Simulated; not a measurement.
Below: the electronic bands of InSb wire along [111], 38 atoms a period, H-terminated.

Computed with an electronic-structure code: DFT PBE, plane waves, PAW; bands of a perfect wire; PAW set soft_1. Settings: cutoff 420 eV, 1×1×7 k-mesh, Fermi-Dirac occupations, smearing width 0.05 eV, PAW set soft 1. The program's warnings: k point list ram cut, slots ram shed and xc potential rough in thin density. Spin-orbit coupling is left out.

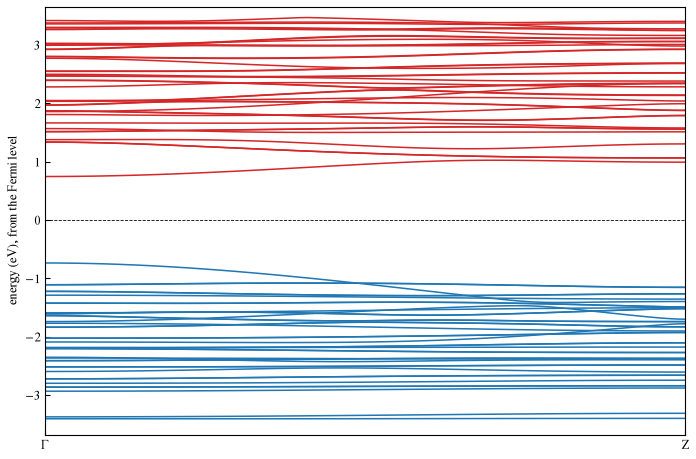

Electronic bands along the path; lines of filled and empty bands in two colours.

Q: Read off the main features.

The path shows a direct gap of 1.48 eV (valence top at Γ, conduction bottom at Γ). The 562 valence electrons fill 281 bands exactly, which allows a gap.

Electronic bands along the path, in eV, zero at the Fermi level; v1 is the highest filled band, c1 the lowest empty one:

```
point     v4     v3     v2     v1    c1    c2    c3    c4
    Γ  -1.22  -1.11  -1.11  -0.74  0.75  1.34  1.34  1.38
    Z  -1.27  -1.26  -1.15  -1.15  0.99  1.06  1.06  1.30
```

Measured cost: 2.1 h on 4 threads of Arm Neoverse V2, shared host (SCF, bands and DOS, PBE, In19Sb19H30, 68 atoms, k-mesh 1×1×7, cutoff 420 eV).

[Logs are printed without paths, hosts, clocks, repeated set-up lines and the standing remarks that a program may print on its own settings, such as how far it seeks lower states.]

[Hosts, paths, dates, database ids (printed as entryN), source tags and the programs' standing remarks are cut or masked in the printed files.]
